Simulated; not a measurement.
```
CELL_PARAMETERS angstrom
3.38365 0.00000 0.00000
0.00000 7.24692 0.00000
0.00000 0.00000 5.27338
ATOMIC_POSITIONS crystal
Si 0.50000 0.73406 0.16167
Si 0.50000 0.26594 0.16167
Si 0.00000 0.76594 0.83833
Si 0.00000 0.23406 0.83833
Si 0.00000 0.50000 0.57335
Si 0.50000 0.00000 0.42665
B 0.50000 0.50000 0.36134
B 0.00000 0.00000 0.63866
```

Space group Pmmn; a cell that goes back to a database of computed crystals (as listed there, or changed since), not necessarily the ambient phase; a generated structure, not necessarily the stable one; changed on purpose from its base cell (the structure that the rattled cell fell into).

The calculation used DFT PBE, scalar-relativistic, plane waves, PAW.

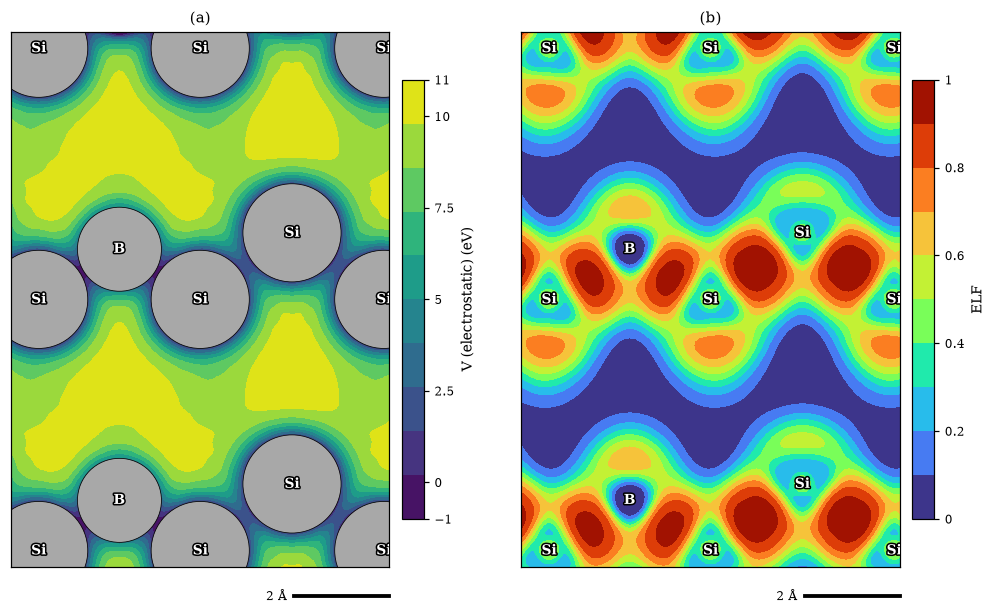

Si3B. (a) electrostatic potential (local pseudopotential plus Hartree) felt by an electron; (b) electron localisation function on the (100) plane of the conventional cell. Grey discs cover the atomic cores in the potential map.

Question: Read the bonding off the picture.

Answer: Atoms in the plane: Si and B.
Si–B (2.00 Å): the ELF peaks at about 0.95 between the atoms.
Si–Si (2.38 Å): the ELF peaks at about 0.95 between the atoms.
Outside the cores the potential energy rises away from the atoms and is highest about 2.1 Å from the nearest atoms; its zero is arbitrary.

The PBE cell relaxation behind this (8 atoms in its input) needed 1.8 min (wall time) on one thread of Arm Neoverse V2, with a peak memory of 0.47 GiB. Command: `dft run input.yaml --threads 1 --pin off --max-ram 2560MiB --backend cpu --events-out ev --progress --plain --runs-dir out`. The host was shared, and the program was a development build.
